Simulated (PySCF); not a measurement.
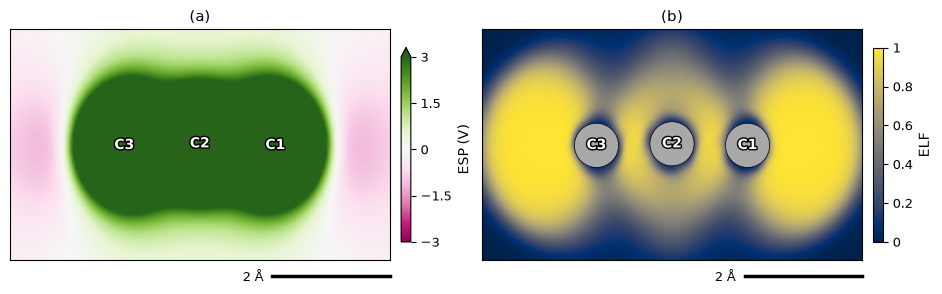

Figure 1: C$_{3}$ (SMILES [C]=C=[C]). (a) molecular electrostatic potential; (b) electron localisation function on a plane that holds the molecular axis. Grey discs cover the atomic cores in the ELF map.

Geometry: PBE0-D3(BJ)/def2-TZVP.

These are results of PBE0/aug-cc-pVTZ, SCF density, gas phase in PySCF 2.14.0, not measurements.

Question: What do the fields say about this system?

Answer:
- The plane passes through C nuclei.
- C–C (1.29 Å): the ELF peaks at about 0.95 between the atoms: a multiple bond.
- The ELF also peaks beside C3 and C1, away from the bonds: lone-pair regions.
- Outside the dense part of the molecule the potential is most negative (−1.1 V) near C1 and C3.

Time and hardware: the TDDFT PBE0/aug-cc-pVTZ run behind this (3 atoms in its input) took 3.5 s (wall time) on one thread of Arm Neoverse V2, with a peak memory of 0.42 GiB. The host was shared with other jobs, which can slow a run.
